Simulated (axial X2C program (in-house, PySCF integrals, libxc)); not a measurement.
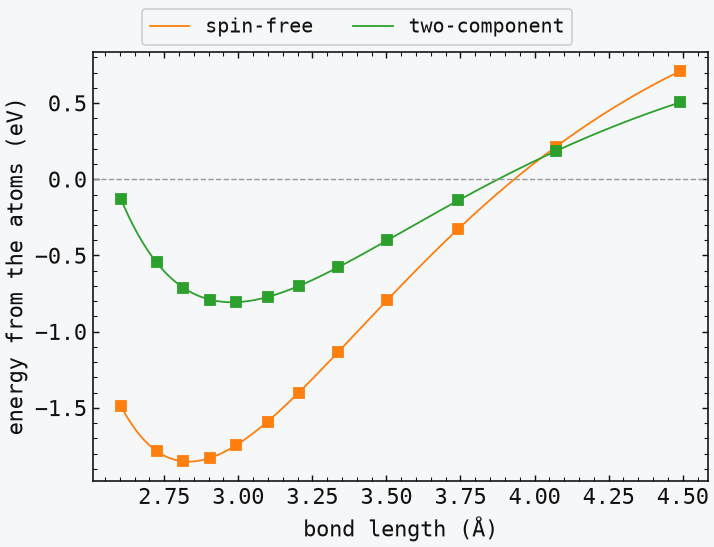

Energy from the atoms of At₂ without and with spin-orbit coupling, each for the lowest determinant of its search; each curve counts from its own atoms. Two-component run: Diatomic molecule, all-electron two-component X2C with atomic mean field, collinear spin, one determinant with the occupation by ω held, energies from the lowest atomic determinants, closed shells restricted. Computed with an in-house axial X2C program; basis dyall-cv3z; with the Gaunt term; method PBE0; Ω = 0. The other run uses one-electron spin-free X2C with complex orbitals, without the two-electron relativistic terms, so the difference isn't spin-orbit coupling alone; where a curve rises above zero at long range, one determinant fails to dissociate; closed shells. Splines pass through the computed points, which are marked.

### Where is the minimum of each curve?

spin-free: near 2.83 Å, −1.85 eV; two-component: near 2.98 Å, −0.81 eV (from the spline).

### Order the curves at 2.60 Å, where they differ most.

spin-free −1.49, two-component −0.13 eV, from lowest to highest.

### Give the values at the computed points.

In eV:
```
bond length (Å)  spin-free  two-component
           2.60      −1.49          −0.13
           2.72      −1.78          −0.55
           2.81      −1.85          −0.71
           2.90      −1.83          −0.79
           2.99      −1.74          −0.81
           3.10      −1.59          −0.77
           3.20      −1.40          −0.70
           3.34      −1.13          −0.58
           3.50      −0.79          −0.40
           3.74      −0.33          −0.14
           4.07       0.21           0.19
           4.49       0.71           0.50
```

Limits of at least one run: functional without a current term on a determinant with orbital currents, of the molecule or an atom.

Cost: of two timed runs behind this (inputs of 2 atoms), the shorter needed 4.5 s of wall time and the longer 7.6 s, on 2 threads of AMD EPYC 9R45 (Zen 5). The hosts were shared with other jobs.
